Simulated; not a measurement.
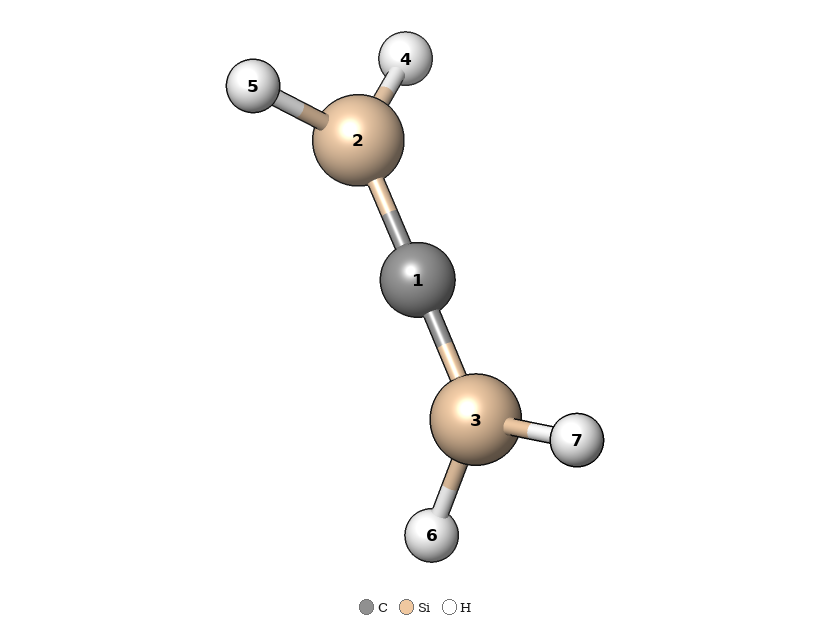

The atoms are numbered. Computed geometry: PBE-D4/def2-SVP optimisation. No frequency run is at hand to confirm it as a minimum.

Q: What is the geometry at Si2?

A: Si2 has 3 neighbours (C1 at 1.70, H4 at 1.50, H5 at 1.50 Å); the arrangement is trigonal planar.

Q: How are the neighbours of atom 1 arranged?

A: C1 has 2 neighbours (Si2 at 1.70, Si3 at 1.70 Å); the arrangement is linear.

Run time: the calculation behind this (7 atoms in its input) took 6 s (wall time) on 2 threads of Arm Neoverse V2. The host was shared, and the program was a development build.
